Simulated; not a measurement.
# Calculations on Si$_{2}$AsH$_{7}$S

**1. Relaxation**

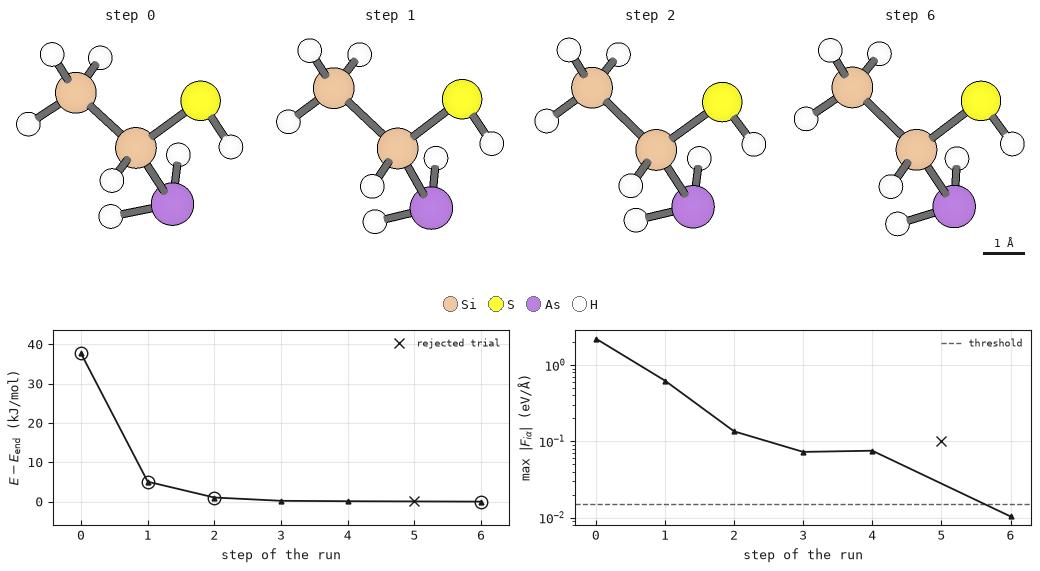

Frames of a relaxation of Si2AsH7S, marked on the history of the run. The picture is a ball-and-stick view, seen from a free direction.

The run was meant to prepare an end point of a later path (torsion) calculation, from a guessed geometry; whether the relaxed structure still is that end point isn't judged here.

Theory: RKS PBE0-D4/def2-SVP. Settings: no spin polarisation; force threshold 0.015 eV/Å; at most 40 steps.

### Describe the path.

An H atom moves most after the best rigid fit: 0.25 Å. Largest moves by element: H 0.25 Å, Si 0.16 Å, As 0.07 Å, S 0.04 Å. Some distances before and after: Si–Si 2.170 → 2.341 Å, As–H 1.609 → 1.528 Å, H–Si 1.426 → 1.498 Å, H–S 1.416 → 1.352 Å. Among the angles between lasting bonds that change: Si–As–H 88.4° → 92.5°, As–Si–H 110.6° → 107.4°, Si–Si–As 109.0° → 112.2°. The energy falls by 37.7 kJ/mol in 5 accepted moves (6 points after the start). Largest force component: 2.2 eV/Å at the start, 0.01 eV/Å at the end. The line search rejected the trial step at point 5 of the run, counted from 0. From step 0 to 1: an H atom moves most (0.19 Å), energy −32.6 kJ/mol. From step 1 to 2: an H atom moves most (0.10 Å), energy −4.02 kJ/mol. From step 2 to 6: an H atom moves most (0.11 Å), energy −1.04 kJ/mol.

**2. Relaxation**

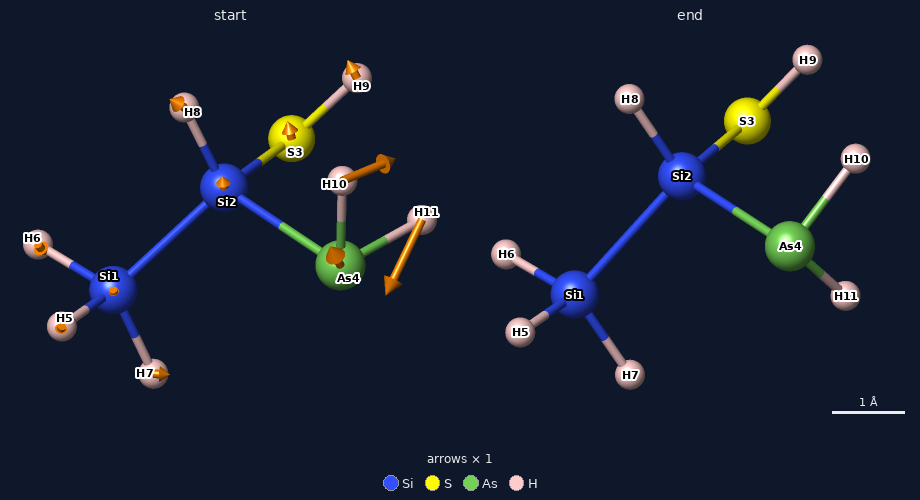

The structure of Si2AsH7S before (left) and after (right) a relaxation, at one scale. The orange arrows give the displacements, at their true length.

A ball-and-stick model, seen from a free direction.

The run was meant to prepare an end point of a later path (torsion) calculation, from a guessed geometry; whether the relaxed structure still is that end point isn't judged here.

These are results of RKS PBE0-D4/def2-SVP, not measurements. Settings: no spin polarisation; force threshold 0.015 eV/Å; at most 40 steps.

What changed between the two?

Answer. H11 moves most after the best rigid fit: 1.19 Å. By element the largest moves are H 1.19 Å, As 0.46 Å, S 0.27 Å, Si 0.20 Å. Near-neighbour distances that change, for instance: Si1–Si2 2.170 → 2.343 Å, As4–H11 1.609 → 1.525 Å, Si2–H8 1.426 → 1.498 Å, S3–H9 1.416 → 1.352 Å. Bond angles that change, for instance: S3–Si2–As4 108.4° → 115.3°, As4–Si2–H8 110.6° → 106.5°, Si1–Si2–S3 108.8° → 105.1°. Among other motions, groups turn about Si2–As4 by about 55°. After 13 accepted moves (14 points after the start) the energy has fallen by 11.4 kcal/mol. Largest force component: 2.3 eV/Å at the start, 0.012 eV/Å at the end. The line search rejected the trial step at point 5 of the run, counted from 0. Cost: 65 s on 2 threads of Arm Neoverse V1, on a shared host, peak memory 0.32 GiB.

**3. Path**

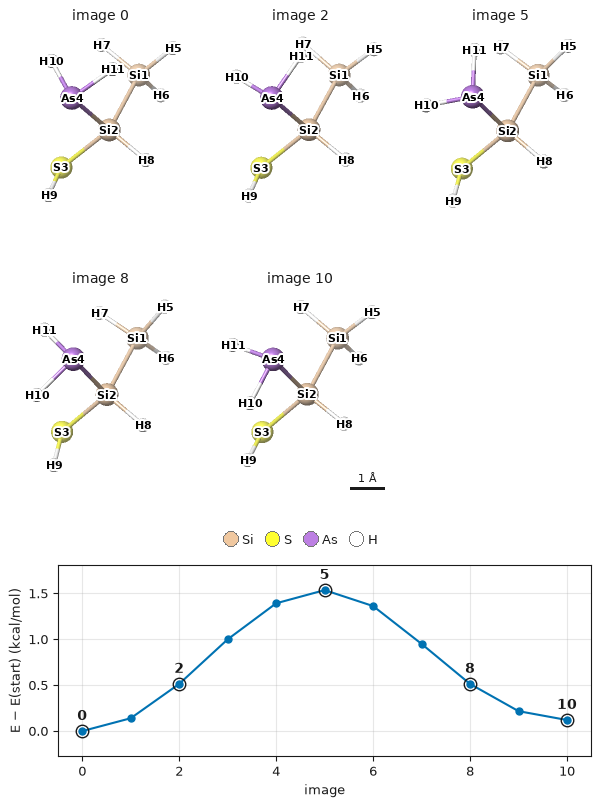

A nudged-elastic-band calculation for Si2AsH7S. Images are numbered from 0 (start) to 10 (end). Style: ball-and-stick. Shown from a free direction.

All numbers below come from RKS PBE0-D4/def2-SVP. Settings: 9 movable images; climbing image; force threshold 0.03 eV/Å; iteration limit 45; starting path through a guess of the saddle point.

> What happens along the path, and what is the barrier?

The motion is a rotation about the Si2–As4 bond by about 125°. No bond forms or breaks between the ends. Bond angles that change up to the highest image, for instance: S3–Si2–As4 109.2° → 113.9°, Si1–Si2–As4 112.2° → 109.9°. Forward barrier 1.54 kcal/mol, backward barrier 1.42 kcal/mol, with image 5 at the top; the reaction energy is +0.12 kcal/mol. The band converged in 15 iterations. The largest component of the band force went from 22 to 0.026 eV/Å. The climbing image converged on the top of the path. Its vibrational analysis gives one imaginary mode (117i cm⁻¹), as a transition state must have.
